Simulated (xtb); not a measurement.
# CH4OSSi (SMILES C1O[SiH2]S1) at GFN1-xTB

What is the vertical singlet–triplet gap of CH4OSSi at GFN1-xTB? 

The calculation is run with xtb 6.7.1.

5 further runs of the same task are left out: 1 that didn't finish, 4 set aside as unsound or not needed.

## 1. The system as given

CH4OSSi has 8 atoms, charge 0, and is taken as a singlet. SMILES: `C1O[SiH2]S1`. Geometry: optimised at GFN2-xTB.

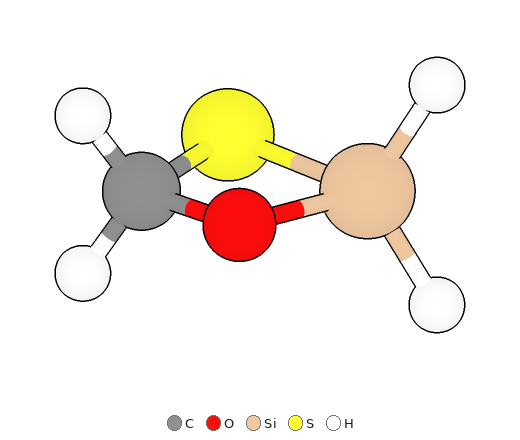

Viewed from a chosen angle; carbon grey, oxygen red, silicon light orange, sulfur yellow, hydrogen white.

## 2. Energy and forces at GFN1-xTB

start.xyz reads:

```xyz
8
start
C     -0.40666     1.06333    -0.19176
O      0.33426     0.43265     0.81206
Si     0.47176    -1.10554     0.23859
S     -0.67266    -0.28373    -1.39420
H      0.15860     1.87950    -0.64263
H     -1.35721     1.43224     0.19495
H      1.84009    -1.42667    -0.12014
H     -0.27608    -2.04888     1.04752
```

Started as:

```bash
$ xtb start.xyz --json --gfn 1 --grad --chrg 0 > out.txt
```

Log:

```text
* xtb version 6.7.1
[...]
          :  # basis functions                  36          :
[...]
          :  # electrons                        24          :
[...]
          :  Hamiltonian                  GFN1-xTB          :
[...]
          :  net charge                          0          :
          :  unpaired electrons                  0          :
[...]
   *** convergence criteria satisfied after 11 iterations ***
[...]
         ::                     SUMMARY                     ::
         :::::::::::::::::::::::::::::::::::::::::::::::::::::
         :: total energy             -14.609180983243 Eh    ::
         :: gradient norm              0.040003557914 Eh/a0 ::
         :: HOMO-LUMO gap              5.357701839922 eV    ::
         ::.................................................::
         :: SCC energy               -14.699146190096 Eh    ::
         :: -> electrostatic           0.041208847707 Eh    ::
         :: repulsion energy           0.092644398930 Eh    ::
         :: dispersion energy         -0.002679192077 Eh    ::
         :: halogen bond corr.         0.000000000000 Eh    ::
         :: add. restraining           0.000000000000 Eh    ::
         :: total charge              -0.000000000000 e     ::
         :::::::::::::::::::::::::::::::::::::::::::::::::::::
[...]
        12        2.0000           -0.4051119             -11.0237 (HOMO)
        13                         -0.2082200              -5.6660 (LUMO)
[...]
     #   Z sym  total        # sym  WBO       # sym  WBO       # sym  WBO
 ---------------------------------------------------------------------------
     1   6 C    3.904 --     5 H    0.984     6 H    0.984     4 S    0.945
                             2 O    0.920
     2   8 O    2.266 --     3 Si   1.265     1 C    0.920
     3  14 Si   4.460 --     2 O    1.265     4 S    1.247     8 H    0.932
                             7 H    0.932
     4  16 S    2.292 --     3 Si   1.247     1 C    0.945
     5   1 H    1.023 --     1 C    0.984
     6   1 H    1.023 --     1 C    0.984
     7   1 H    0.996 --     3 Si   0.932
     8   1 H    0.996 --     3 Si   0.932
 ---------------------------------------------------------------------------
[...]
          | TOTAL ENERGY              -14.609180983243 Eh   |
          | GRADIENT NORM               0.040003557914 Eh/α |
          | HOMO-LUMO GAP               5.357701839922 eV   |
           -------------------------------------------------
[...]
```

Standard error:

```text
normal termination of xtb
```

Run time: 0.034 s. Hardware: 1 thread of Intel Xeon Platinum 8488C (Sapphire Rapids), shared host.

## 3. The triplet: energy and one-electron properties at GFN1-xTB

coord reads:

```
$coord
     -0.768477915566      2.009393031468     -0.362368212480  c
      0.631652295513      0.817591897545      1.534574776216  o
      0.891489637649     -2.089165930093      0.450875425253  si
     -1.271139395539     -0.536173883066     -2.634665611584  s
      0.299708673640      3.551745920413     -1.214394699468  h
     -2.564749524425      2.706535675556      0.368396438817  h
      3.477273703567     -2.696008011315     -0.227022247982  h
     -0.521713698761     -3.871822062223      1.979535358699  h
$end
```

Started as:

```bash
$ xtb coord --uhf 2 --dipole --pop --gfn 1 --lmo > run.log 2> xtb.err
```

Log:

```text
* xtb version 6.7.1
[...]
          :  # basis functions                  36          :
[...]
          :  # electrons                        24          :
[...]
          :  Hamiltonian                  GFN1-xTB          :
[...]
          :  net charge                          0          :
          :  unpaired electrons                  2          :
[...]
   *** convergence criteria satisfied after 18 iterations ***
[...]
         ::                     SUMMARY                     ::
         :::::::::::::::::::::::::::::::::::::::::::::::::::::
         :: total energy             -14.399311047678 Eh    ::
         :: gradient norm              0.079788200327 Eh/a0 ::
         :: HOMO-LUMO gap              0.066601668390 eV    ::
         ::.................................................::
         :: SCC energy               -14.489275752313 Eh    ::
         :: -> electrostatic           0.036891596251 Eh    ::
         :: repulsion energy           0.092643896677 Eh    ::
         :: dispersion energy         -0.002679192042 Eh    ::
         :: halogen bond corr.         0.000000000000 Eh    ::
         :: add. restraining           0.000000000000 Eh    ::
         :: total charge               0.000000000000 e     ::
         :::::::::::::::::::::::::::::::::::::::::::::::::::::
[...]
        13        0.7838           -0.2064158              -5.6169 (HOMO)
        14        0.2162           -0.2039683              -5.5503 (LUMO)
[...]
     #   Z sym  total        # sym  WBO       # sym  WBO       # sym  WBO
 ---------------------------------------------------------------------------
     1   6 c    3.149 --     5 h    0.983     6 h    0.983     2 o    0.906
                             4 s    0.198
     2   8 o    2.243 --     3 si   1.277     1 c    0.906
     3  14 si   4.339 --     2 o    1.277     4 s    1.067     7 h    0.934
                             8 h    0.934
     4  16 s    1.492 --     3 si   1.067     1 c    0.198
     5   1 h    1.129 --     1 c    0.983
     6   1 h    1.129 --     1 c    0.983
     7   1 h    0.994 --     3 si   0.934
     8   1 h    0.994 --     3 si   0.934
 ---------------------------------------------------------------------------
[...]
          | TOTAL ENERGY              -14.399311047678 Eh   |
          | GRADIENT NORM               0.079788200327 Eh/α |
          | HOMO-LUMO GAP               0.066601668390 eV   |
           -------------------------------------------------
[...]
```

Standard error:

```text
normal termination of xtb
```

It also wrote xtblmoinfo:

```text
8
 6       -0.7684779156        2.0093930315       -0.3623682125  0.2183185031E+00
 8        0.6316522955        0.8175918975        1.5345747762 -0.4371419743E+00
14        0.8914896376       -2.0891659301        0.4508754253  0.3049814738E+00
16       -1.2711393955       -0.5361738831       -2.6346656116 -0.7428785506E-01
 1        0.2997086736        3.5517459204       -1.2143946995  0.2822715417E-01
 1       -2.5647495244        2.7065356756        0.3683964388  0.2817721001E-01
 1        3.4772737036       -2.6960080113       -0.2270222480 -0.3415633795E-01
 1       -0.5217136988       -3.8718220622        1.9795353587 -0.3411817380E-01
   13    0.37818927   -0.20396827   -0.20641584  -14.48927575
 1        0.0889950469        1.2909448147        0.8054876328
 3        1.1591774225        0.4557415545        1.1861300468
 3        0.2784775198        0.1958365142        1.6728044748
 2        0.7682163119        1.0845640898        1.9242503643
 1       -1.9673154354        2.4747707844        0.1320733875
 1       -0.0502882190        3.0405628681       -0.9271489978
 2       -0.8244410157       -0.1169787645       -3.0343635082
 2       -1.9612305164       -0.4534103572       -2.4060459137
 1        2.9604532719       -2.6325743198       -0.0556285754
 1       -0.1861553341       -3.5582704544        1.6807779074
 2       -1.0900158882       -1.3705480099       -2.7534484863
 1       -0.4085962474       -1.2079252005       -1.4336441755
 1       -0.8498387337        1.0207163095       -1.0384837389
  0.226437  0.001872  0.269594  0.428674  0.036684  0.036668  0.000035  0.000036
  0.075839  0.012458  0.786801  0.122052  0.000321  0.000322  0.001104  0.001103
```

Run time: 0.038 s. Hardware: 1 thread of Intel Xeon Platinum 8488C (Sapphire Rapids), shared host.

Atomic charges (e):

```
atom  Mulliken
  C1    +0.218
  O2    -0.437
 Si3    +0.305
  S4    -0.074
  H5    +0.028
  H6    +0.028
  H7    -0.034
  H8    -0.034
```

## 4. Results

At GFN1-xTB:

```
                                        quantity         value
                           singlet: total energy  -14.60918 Eh
                          singlet: dipole moment        0.44 D
                            singlet: HOMO energy     -11.02 eV
                            singlet: LUMO energy      -5.67 eV
                          singlet: HOMO–LUMO gap       5.36 eV
                      singlet: dispersion energy  -7.03 kJ/mol
               singlet: largest force on an atom    1.382 eV/Å
                           triplet: total energy  -14.39931 Eh
                          triplet: dipole moment        1.00 D
            triplet: HOMO energy (partly filled)      -5.62 eV
                            triplet: LUMO energy      -5.55 eV
                      triplet: dispersion energy  -7.03 kJ/mol
vertical energy of the triplet above the singlet      5.711 eV
```

What this shows: The method runs without spin polarisation, so open shells lack the exchange term that lowers high spin: such gaps come out too high and can have the wrong sign. The largest force (singlet) is 1.38 eV/Å: the shape isn't a stationary point for this species at this level. At this shape the triplet lies 5.71 eV (551 kJ/mol) above the singlet. Mulliken charges (singlet) run from -0.44 on O2 to +0.42 on Si3.
